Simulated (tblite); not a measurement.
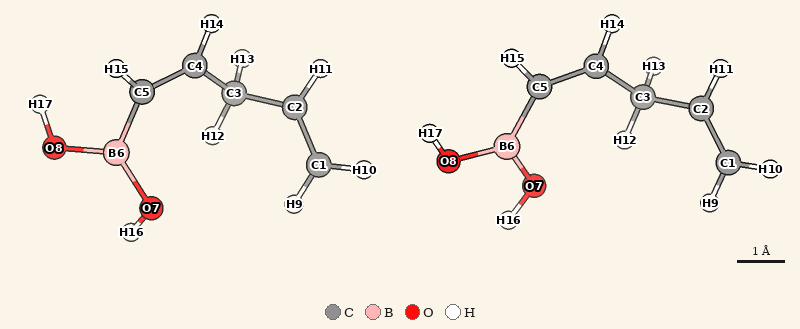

Two geometries of C₅H₉BO₂, drawn at one scale. One is the start of a relaxation, the other its converged end. Style: ball-and-stick. Shown at a tilt.

Level of theory: tblite, GFN2-xTB geometry optimisation, gas phase. 

> Which one is relaxed?

The right one is the relaxed one. The largest move after the best rigid fit is that of H17, 1.52 Å. By element the largest moves are H 1.52 Å, O 1.13 Å, C 0.40 Å, B 0.36 Å. Among the contacts that change: B6–O7 1.441 → 1.353 Å, B6–O8 1.450 → 1.368 Å, O7–H16 0.998 → 0.958 Å, C3–H12 1.124 → 1.087 Å. Bond angles that change, for instance: C4–C5–B6 122.8° → 129.0°, C5–B6–O8 114.7° → 120.8°, C2–C1–H10 116.9° → 122.1°. Among other motions, groups turn about C5–B6 by about 55°. The energy falls by 0.675 eV in 99 geometry steps.

Run time: the GFN2-xTB geometry optimisation behind this (17 atoms in its input) took 1.8 s on one thread of Intel Xeon at 2.5 GHz, with a peak memory of 0.18 GiB. The host was shared with other jobs, which can slow a run.
